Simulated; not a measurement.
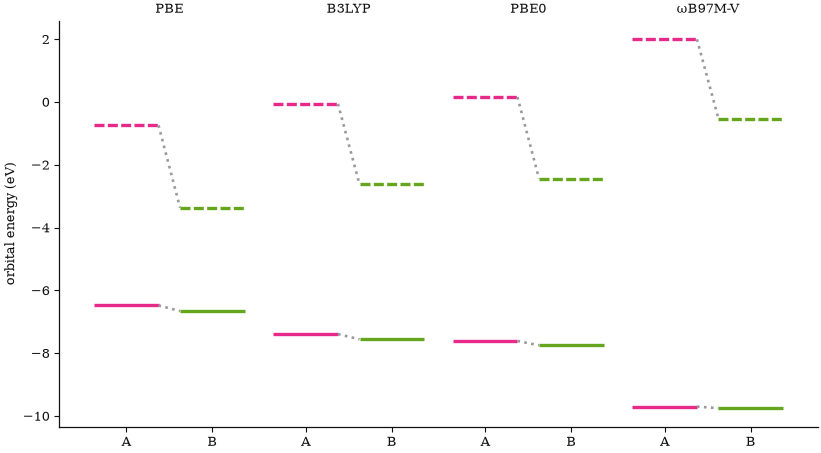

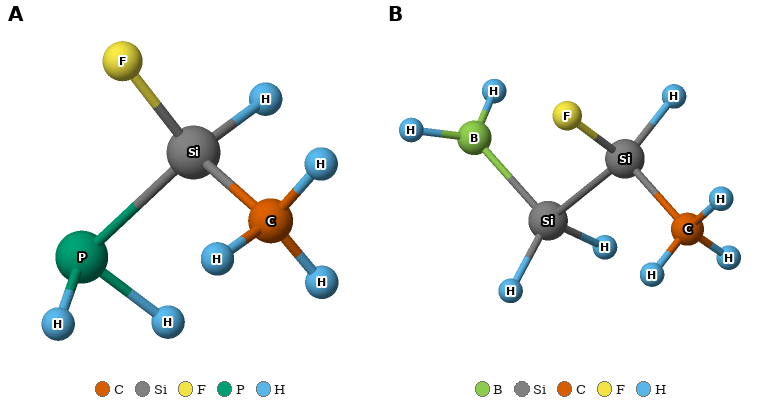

One change: A, CH₆FPSi (SMILES C[Si@H](F)P), becomes B, CH₈BFSi₂ (SMILES B[SiH2][Si@H](C)F). PH₂ on Si is replaced by BSiH₄ (bound through Si). HOMO (solid) and LUMO (dashed) computed in def2-TZVPP at PBE0-D4/def2-TZVP geometries, both minima by their frequencies, gas phase. Empty levels above zero depend strongly on the basis.

Q: What does the change do to HOMO and LUMO?

A: PBE: the HOMO falls by 0.18 eV, the LUMO falls by 2.62 eV, and the separation goes from 5.74 to 3.29 eV. B3LYP: the HOMO falls by 0.17 eV, the LUMO falls by 2.56 eV, and the separation goes from 7.33 to 4.93 eV. PBE0: the HOMO falls by 0.14 eV, the LUMO falls by 2.60 eV, and the separation goes from 7.77 to 5.31 eV. ωB97M-V: the HOMO falls by 0.05 eV, the LUMO falls by 2.53 eV, and the separation goes from 11.70 to 9.22 eV.

Q: Do the functionals agree on the effect?

A: They agree on the direction for both levels; the HOMO shift lies between −0.18 and −0.05 eV and the LUMO shift between −2.62 and −2.53 eV, while the separations themselves differ by up to 6.0 eV between functionals.

Note: one conformer of each flexible molecule.
